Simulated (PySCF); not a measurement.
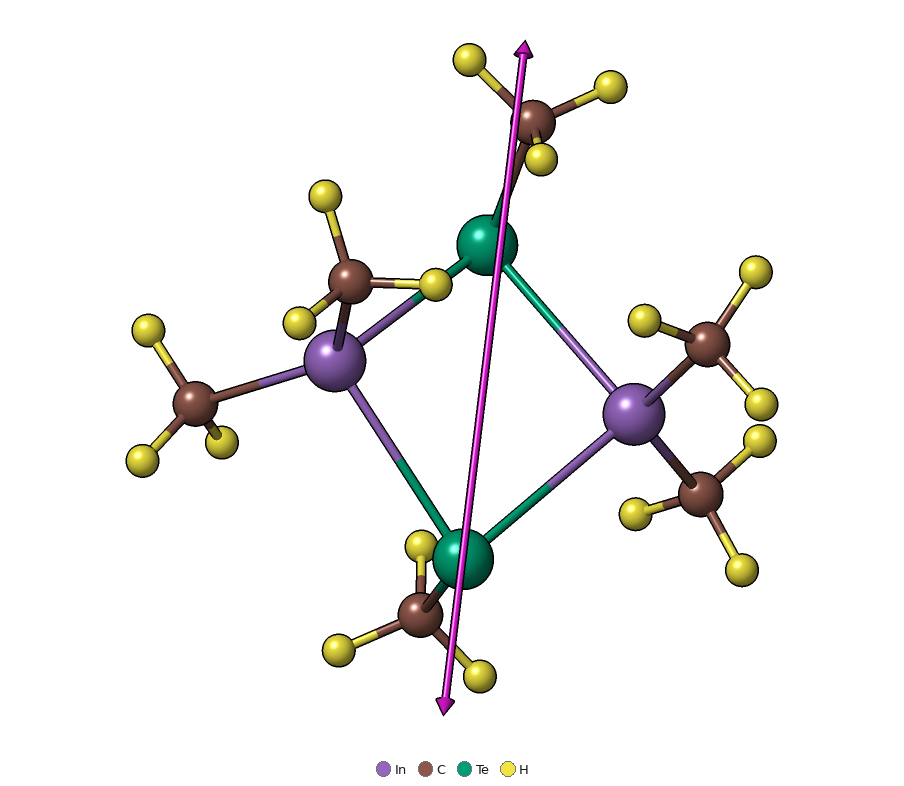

The double arrow shows the direction of the transition dipole to excited singlet state 4 (its length means nothing). Computed geometry: PBE0-D3(BJ)/def2-SVP optimisation. No frequency run is at hand to confirm it as a minimum. Properties computed with TDDFT CAM-B3LYP/def2-SVPD, vertical, gas phase, core orbitals frozen in the response, core potentials on In, Te (PySCF 2.14.0).

**Where does the transition lie, and how strong is it?**

4.86 eV (255 nm), oscillator strength 0.026, of mixed character, with the largest part HOMO−1 → LUMO+1 (weight 0.33); transition dipole 1.20 D.

Run time: a run of the TDDFT CAM-B3LYP/def2-SVPD calculation behind this took 8 min of wall time on 2 threads of Intel Xeon Platinum 8259CL. Shared host.
